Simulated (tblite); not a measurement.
Geometry relaxation of C5H8OP (charge +1) (part 1 of 4)

The run: geometry relaxation of C5H8OP, charge +1. Method and program: GFN2-xTB geometry optimisation, gas phase (tblite 0.8.0).

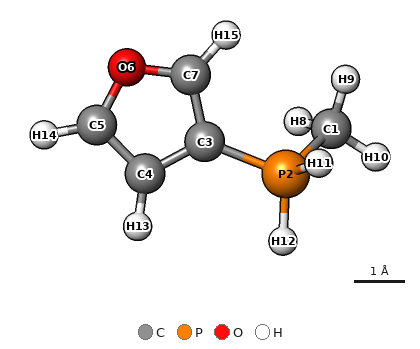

**Figure 1.** The input geometry (ball-and-stick view, seen at a tilt; atoms are numbered from 1 in the order of the input).

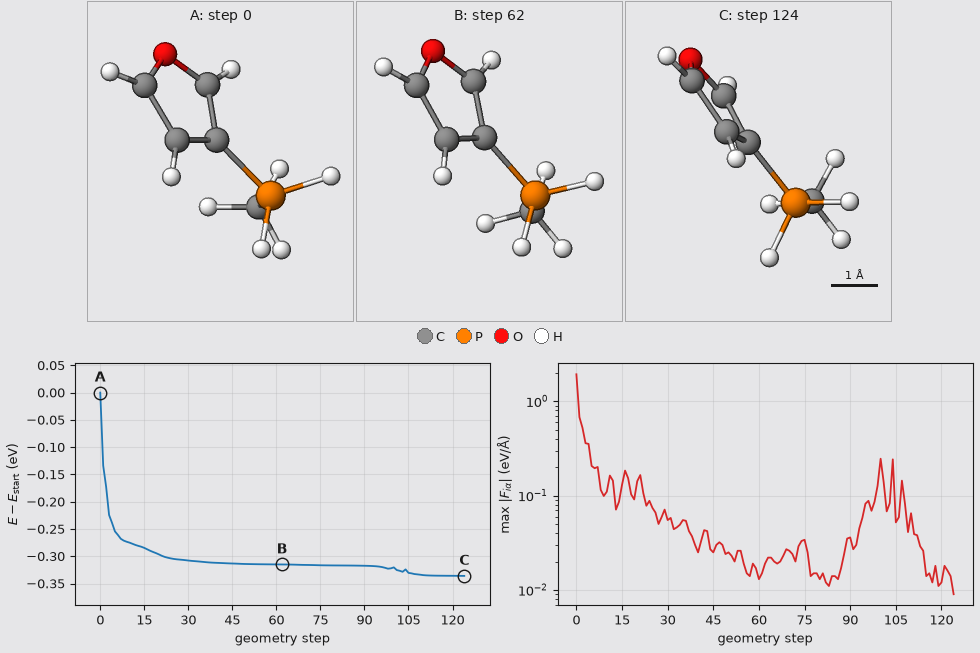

**Figure 2.** Frames of the relaxation (ball-and-stick view, seen at a tilt) above the curves, on which the letters mark them (steps are counted from 0).

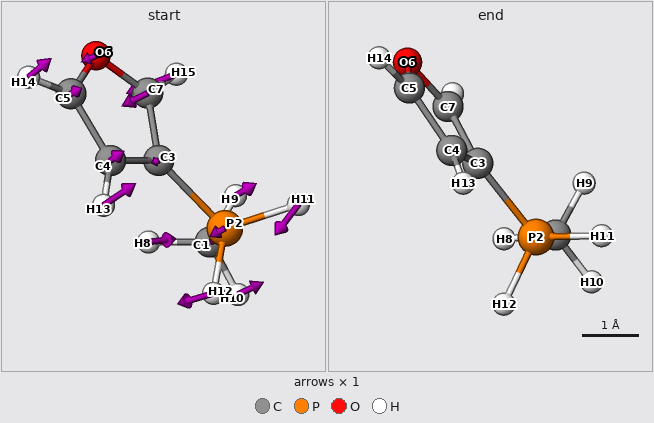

**Figure 3.** Before (left) and after (right) the relaxation, at one scale (ball-and-stick view, seen at a tilt). The pink arrows give the displacements, at true length. The atom that moves furthest after the best rigid fit is H15 (1.03 Å). By element the largest moves are H 1.03 Å, C 0.56 Å, P 0.33 Å, O 0.30 Å. Among the contacts that change: C3–C4 1.380 → 1.430 Å, C4–C5 1.397 → 1.359 Å, C1–H8 1.126 → 1.092 Å, C1–P2 1.824 → 1.798 Å. Among the angles that change: O6–C5–H14 128.1° → 117.8°, C4–C5–H14 124.2° → 131.5°, C1–P2–C3 106.4° → 113.3°. Over 124 geometry steps the energy falls by 0.336 eV. Largest force component: 1.9 eV/Å at the start, 0.009 eV/Å at the end. (Atoms are counted from 1 in the order of the input.)

The input and output of the run follow.

**Input**
```
{"job": {"kind": "relax", "xc": "GFN2-xTB", "basis": "xTB"}, "charge": 1, "multiplicity": 1}
C     -2.263300     0.283900     0.440100
P     -1.133900    -0.624900    -0.666300
C      0.515000    -0.128800    -0.218100
C      1.637900    -0.893700     0.024100
C      2.666100    -0.002000     0.338400
O      2.172100     1.227500     0.256100
C      0.906900     1.197700    -0.068200
H     -1.815000     0.302700     1.472400
H     -2.380500     1.338000     0.099900
H     -3.241000    -0.218500     0.393500
H     -1.478700    -0.255300    -1.968600
H     -1.242100    -2.009600    -0.524500
H      1.691100    -1.980300     0.011700
H      3.687900    -0.303200     0.572900
H      0.273200     2.074400    -0.185200
```

The first line tells a small driver script what to run in tblite; the rest is the geometry in Å.

Launch command:
```bash
OMP_NUM_THREADS=1 python <driver script> task.json out
```

**Output**
```
step      E/eV     max force
  0    -568.95844    2.258
  1    -569.09232    0.840
  2    -569.13104    0.551
  3    -569.18272    0.390
  4    -569.19709    0.374
  5    -569.21283    0.238
  6    -569.21927    0.208
  7    -569.22642    0.211
  8    -569.22976    0.141
  9    -569.23184    0.103
 10    -569.23351    0.118
 11    -569.23563    0.167
 12    -569.23775    0.145
 13    -569.23944    0.102
 14    -569.24100    0.107
 15    -569.24310    0.181
 16    -569.24571    0.215
 17    -569.24834    0.163
 18    -569.25060    0.144
 19    -569.25269    0.130
 20    -569.25507    0.180
 21    -569.25765    0.191
 22    -569.25968    0.118
 23    -569.26110    0.099
 24    -569.26230    0.101
 25    -569.26329    0.087
 26    -569.26401    0.068
 27    -569.26451    0.055
 28    -569.26500    0.067
 29    -569.26559    0.076
 30    -569.26624    0.064
 31    -569.26683    0.071
 32    -569.26729    0.055
 33    -569.26773    0.057
 34    -569.26821    0.064
 35    -569.26874    0.057
 36    -569.26927    0.055
 37    -569.26972    0.052
 38    -569.27008    0.041
 39    -569.27034    0.039
 40    -569.27055    0.033
 41    -569.27077    0.033
 42    -569.27102    0.045
 43    -569.27128    0.045
 44    -569.27151    0.034
 45    -569.27168    0.032
 46    -569.27186    0.031
 47    -569.27209    0.038
 48    -569.27234    0.035
 49    -569.27253    0.026
 50    -569.27266    0.026
 51    -569.27276    0.029
 52    -569.27286    0.026
 53    -569.27295    0.026
 54    -569.27304    0.028
 55    -569.27310    0.025
 56    -569.27316    0.017
 57    -569.27322    0.016
 58    -569.27327    0.019
 59    -569.27331    0.018
 60    -569.27336    0.019
 61    -569.27341    0.017
 62    -569.27346    0.020
 63    -569.27352    0.023
 64    -569.27359    0.027
 65    -569.27367    0.026
 66    -569.27379    0.025
 67    -569.27395    0.025
 68    -569.27411    0.028
 69    -569.27425    0.031
 70    -569.27433    0.030
 71    -569.27440    0.029
 72    -569.27449    0.028
 73    -569.27463    0.030
 74    -569.27480    0.033
 75    -569.27495    0.034
 76    -569.27504    0.025
 77    -569.27510    0.020
 78    -569.27516    0.018
 79    -569.27522    0.018
 80    -569.27526    0.013
 81    -569.27528    0.017
 82    -569.27532    0.015
 83    -569.27536    0.013
 84    -569.27539    0.016
 85    -569.27543    0.017
 86    -569.27548    0.022
 87    -569.27555    0.024
 88    -569.27563    0.024
 89    -569.27573    0.035
 90    -569.27583    0.037
 91    -569.27596    0.032
 92    -569.27614    0.038
 93    -569.27641    0.049
 94    -569.27679    0.059
 95    -569.27736    0.084
 96    -569.27824    0.092
 97    -569.27956    0.073
 98    -569.28119    0.094
 99    -569.28059    0.183
100    -569.27881    0.287
101    -569.28371    0.139
102    -569.28504    0.071
103    -569.28690    0.086
104    -569.28250    0.252
105    -569.28890    0.056
106    -569.28972    0.064
107    -569.29101    0.149
108    -569.29160    0.089
109    -569.29223    0.052
110    -569.29299    0.067
111    -569.29341    0.054
112    -569.29365    0.039
113    -569.29382    0.034
114    -569.29394    0.026
115    -569.29402    0.018
116    -569.29407    0.019
117    -569.29412    0.016
118    -569.29418    0.018
119    -569.29420    0.012
120    -569.29423    0.017
121    -569.29428    0.020
122    -569.29433    0.018
123    -569.29438    0.015
124    -569.29442    0.010
```

**Trajectory as extended XYZ (Å, eV, eV/Å), 54 of the 125 frames kept, from step=0 to step=124**
```
15
Properties=species:S:1:pos:R:3:forces:R:3 step=0 energy=-568.95844
C    -2.2633    0.2839    0.4401    0.2140   0.0550   0.1670
P    -1.1339   -0.6249   -0.6663   -0.1060   0.4460   0.3580
C     0.5150   -0.1288   -0.2181   -1.2060   0.7740  -0.5690
C     1.6379   -0.8937    0.0241    1.9310  -1.0340   0.5500
C     2.6661   -0.0020    0.3384   -1.1170  -1.6640  -0.4810
O     2.1721    1.2275    0.2561    0.8970   0.8890   0.3170
C     0.9069    1.1977   -0.0682   -0.7490  -0.2240  -0.1820
H    -1.8150    0.3027    1.4724   -0.6310  -0.1640  -0.8540
H    -2.3805    1.3380    0.0999    0.0970  -0.6840   0.1360
H    -3.2410   -0.2185    0.3935    0.2280   0.2940   0.3320
H    -1.4787   -0.2553   -1.9686    0.1760  -0.3500   0.2680
H    -1.2421   -2.0096   -0.5245   -0.0400   0.4490  -0.1280
H     1.6911   -1.9803    0.0117    0.0950   0.5290  -0.0080
H     3.6879   -0.3032    0.5729   -0.5110   0.8120  -0.0570
H     0.2732    2.0744   -0.1852    0.7210  -0.1280   0.1520
15
Properties=species:S:1:pos:R:3:forces:R:3 step=2 energy=-569.13104
C    -2.2600    0.2834    0.4418   -0.0850  -0.1190  -0.1470
P    -1.1398   -0.6140   -0.6578   -0.0190   0.1570   0.1150
C     0.5020   -0.1171   -0.2294    0.1600  -0.1880  -0.1510
C     1.6617   -0.9098    0.0318   -0.4350  -0.0480  -0.1080
C     2.6496   -0.0320    0.3295   -0.1040   0.1740  -0.0760
O     2.1848    1.2389    0.2612   -0.0620  -0.3810  -0.0050
C     0.8990    1.1910   -0.0702    0.2840   0.0320   0.0630
H    -1.8317    0.2979    1.4519   -0.2770  -0.1280  -0.1400
H    -2.3778    1.3205    0.1031    0.0480  -0.2000   0.0020
H    -3.2349   -0.2100    0.4035    0.0100   0.1540   0.2630
H    -1.4737   -0.2657   -1.9608    0.1010  -0.2590   0.1580
H    -1.2431   -1.9957   -0.5281   -0.0340   0.3690  -0.0700
H     1.6953   -1.9744    0.0116    0.1430  -0.1930  -0.0090
H     3.6721   -0.2797    0.5711   -0.1730   0.5230   0.0120
H     0.2921    2.0744   -0.1812    0.4410   0.1070   0.0940
15
Properties=species:S:1:pos:R:3:forces:R:3 step=5 energy=-569.21283
C    -2.2697    0.2719    0.4304   -0.1380   0.0730   0.1550
P    -1.1370   -0.5971   -0.6489   -0.1150  -0.0140  -0.0500
C     0.5047   -0.1198   -0.2502    0.0370   0.0580   0.0350
C     1.6408   -0.9275    0.0232    0.1980  -0.0330  -0.0410
C     2.6310   -0.0428    0.3185    0.0730  -0.1100   0.0480
O     2.1877    1.2162    0.2636   -0.0110   0.0300  -0.0190
C     0.9141    1.1857   -0.0697   -0.0210  -0.0040  -0.0580
H    -1.8654    0.2797    1.4421   -0.0230  -0.0570   0.1050
H    -2.3730    1.3044    0.0989   -0.0230   0.0790  -0.0540
H    -3.2484   -0.1967    0.4359   -0.1780  -0.0470  -0.0150
H    -1.4615   -0.2992   -1.9463   -0.0150  -0.0360  -0.1880
H    -1.2488   -1.9540   -0.5352   -0.0230  -0.1640   0.0520
H     1.7122   -1.9945    0.0091   -0.0250  -0.0220  -0.0490
H     3.6548   -0.2106    0.5746    0.1470   0.0410   0.0620
H     0.3541    2.0922   -0.1681    0.1170   0.2060   0.0180
15
Properties=species:S:1:pos:R:3:forces:R:3 step=7 energy=-569.22642
C    -2.2825    0.2731    0.4360   -0.0710   0.0320   0.0690
P    -1.1401   -0.5958   -0.6514   -0.2010   0.0030   0.0630
C     0.5057   -0.1188   -0.2529    0.0480  -0.0350   0.0120
C     1.6456   -0.9336    0.0167    0.0800   0.0910   0.0000
C     2.6338   -0.0489    0.3202    0.1030   0.0000   0.0180
O     2.1883    1.2113    0.2628    0.0520   0.0090   0.0010
C     0.9155    1.1869   -0.0740    0.0620  -0.0060  -0.0080
H    -1.8734    0.2712    1.4525   -0.0960  -0.0130  -0.0920
H    -2.3742    1.3096    0.0931   -0.0430  -0.1120   0.0760
H    -3.2677   -0.1981    0.4427    0.0410   0.0690  -0.0460
H    -1.4600   -0.3099   -1.9566   -0.0150  -0.0260  -0.1000
H    -1.2521   -1.9551   -0.5328   -0.0090  -0.1090   0.0440
H     1.7146   -2.0028    0.0047   -0.0400   0.0590  -0.0580
H     3.6634   -0.1916    0.5805    0.0320  -0.0450   0.0280
H     0.3787    2.1104   -0.1635    0.0570   0.0830  -0.0070
15
Properties=species:S:1:pos:R:3:forces:R:3 step=9 energy=-569.23184
C    -2.2915    0.2745    0.4410    0.0090  -0.0560  -0.0610
P    -1.1493   -0.5961   -0.6500    0.0220  -0.0340   0.0110
C     0.5066   -0.1194   -0.2535   -0.0080   0.0150  -0.0060
C     1.6515   -0.9328    0.0137   -0.0250   0.0990   0.0110
C     2.6404   -0.0499    0.3219   -0.0100   0.0300  -0.0330
O     2.1920    1.2100    0.2625    0.0500   0.0160   0.0000
C     0.9186    1.1878   -0.0763    0.0590  -0.0040   0.0160
H    -1.8812    0.2671    1.4541   -0.0760   0.0010  -0.0220
H    -2.3775    1.3078    0.0945   -0.0580  -0.0320   0.0780
H    -3.2752   -0.1956    0.4427   -0.0120   0.0510  -0.0340
H    -1.4604   -0.3157   -1.9657   -0.0100  -0.0440   0.0480
H    -1.2543   -1.9613   -0.5292   -0.0180   0.0070   0.0350
H     1.7134   -2.0025   -0.0004   -0.0150   0.0590  -0.0510
H     3.6700   -0.1872    0.5848    0.0250  -0.0650   0.0200
H     0.3924    2.1214   -0.1620    0.0670  -0.0420  -0.0110
15
Properties=species:S:1:pos:R:3:forces:R:3 step=12 energy=-569.23775
C    -2.2996    0.2681    0.4379   -0.0060  -0.0090  -0.0200
P    -1.1533   -0.6008   -0.6474    0.1440   0.0110  -0.0060
C     0.5070   -0.1148   -0.2547    0.0250   0.0960   0.0130
C     1.6540   -0.9231    0.0119   -0.0030  -0.0610  -0.0090
C     2.6497   -0.0476    0.3197   -0.0290  -0.0250  -0.0120
O     2.2031    1.2119    0.2617    0.0120   0.0030  -0.0120
C     0.9298    1.1897   -0.0765    0.0090   0.0380   0.0080
H    -1.9011    0.2620    1.4529   -0.0140  -0.0400   0.0570
H    -2.3896    1.3024    0.1070   -0.0090   0.0770  -0.0180
H    -3.2870   -0.1870    0.4366   -0.0810  -0.0640  -0.0540
H    -1.4624   -0.3293   -1.9669   -0.0070  -0.0420   0.0790
H    -1.2592   -1.9667   -0.5194    0.0030   0.0380   0.0380
H     1.7100   -1.9916   -0.0138    0.0130  -0.0020  -0.0230
H     3.6777   -0.1927    0.5914   -0.0370  -0.0500  -0.0180
H     0.4164    2.1275   -0.1624   -0.0190   0.0290  -0.0220
15
Properties=species:S:1:pos:R:3:forces:R:3 step=14 energy=-569.24100
C    -2.3052    0.2635    0.4344   -0.0490   0.0510   0.0450
P    -1.1468   -0.6023   -0.6451   -0.0320   0.0640   0.0780
C     0.5096   -0.1069   -0.2548    0.0450   0.0200   0.0110
C     1.6542   -0.9193    0.0099    0.0110  -0.0370  -0.0210
C     2.6531   -0.0482    0.3173    0.0020  -0.0260   0.0100
O     2.2110    1.2128    0.2606    0.0230  -0.0060   0.0010
C     0.9378    1.1945   -0.0759    0.0120   0.0590  -0.0010
H    -1.9151    0.2558    1.4552   -0.0280  -0.0550  -0.0120
H    -2.3974    1.3034    0.1136    0.0290  -0.0020  -0.0290
H    -3.2988   -0.1857    0.4291    0.0350  -0.0630  -0.0790
H    -1.4639   -0.3409   -1.9617    0.0010  -0.0210   0.0150
H    -1.2617   -1.9664   -0.5107    0.0450   0.0280   0.0450
H     1.7091   -1.9863   -0.0236    0.0080  -0.0560  -0.0090
H     3.6793   -0.1990    0.5940   -0.0420  -0.0410  -0.0330
H     0.4304    2.1332   -0.1641   -0.0590   0.0860  -0.0210
15
Properties=species:S:1:pos:R:3:forces:R:3 step=16 energy=-569.24571
C    -2.3170    0.2610    0.4326   -0.0330   0.0470   0.0480
P    -1.1389   -0.5989   -0.6352   -0.1840   0.0680   0.0880
C     0.5166   -0.0931   -0.2538   -0.0280  -0.0450  -0.0070
C     1.6552   -0.9167    0.0054   -0.0320   0.0150  -0.0270
C     2.6567   -0.0512    0.3142    0.0390   0.0170   0.0120
O     2.2245    1.2139    0.2590    0.0080  -0.0020   0.0150
C     0.9499    1.2070   -0.0750    0.0100   0.0000  -0.0130
H    -1.9374    0.2419    1.4586   -0.0590  -0.0370  -0.0400
H    -2.4061    1.3058    0.1203    0.0400  -0.0660  -0.0120
H    -3.3125   -0.1906    0.4101    0.1340  -0.0290  -0.0810
H    -1.4661   -0.3592   -1.9518    0.0160   0.0110  -0.0280
H    -1.2605   -1.9627   -0.4936    0.0940   0.0460   0.0630
H     1.7083   -1.9838   -0.0385   -0.0140  -0.0360   0.0090
H     3.6787   -0.2133    0.5946    0.0200  -0.0230  -0.0300
H     0.4442    2.1479   -0.1687   -0.0100   0.0370   0.0020
15
Properties=species:S:1:pos:R:3:forces:R:3 step=19 energy=-569.25269
C    -2.3363    0.2610    0.4337    0.0410  -0.0230  -0.0160
P    -1.1414   -0.5873   -0.6144    0.0540  -0.0160  -0.0810
C     0.5210   -0.0744   -0.2529   -0.0640  -0.0070  -0.0080
C     1.6538   -0.9108   -0.0036   -0.0280   0.0210   0.0020
C     2.6636   -0.0550    0.3093   -0.0220  -0.0100  -0.0260
O     2.2446    1.2155    0.2578   -0.0510  -0.0240  -0.0070
C     0.9677    1.2241   -0.0751   -0.0350  -0.0720  -0.0060
H    -1.9787    0.2171    1.4631   -0.0560   0.0120   0.0780
H    -2.4154    1.3053    0.1293    0.0030   0.0360   0.0060
H    -3.3204   -0.2029    0.3699   -0.0040  -0.0190  -0.0390
H    -1.4678   -0.3847   -1.9378    0.0040   0.0440  -0.0200
H    -1.2461   -1.9505   -0.4575    0.0910   0.0390   0.0850
H     1.7042   -1.9804   -0.0596   -0.0450   0.0670   0.0320
H     3.6813   -0.2396    0.5909    0.0330   0.0290  -0.0370
H     0.4653    2.1705   -0.1750    0.0810  -0.0750   0.0400
```

Cost: the GFN2-xTB geometry optimisation behind this (15 atoms in its input) took 0.7 s of wall time on one thread of Arm Neoverse V1, with a peak memory of 0.18 GiB. The host was shared with other jobs.
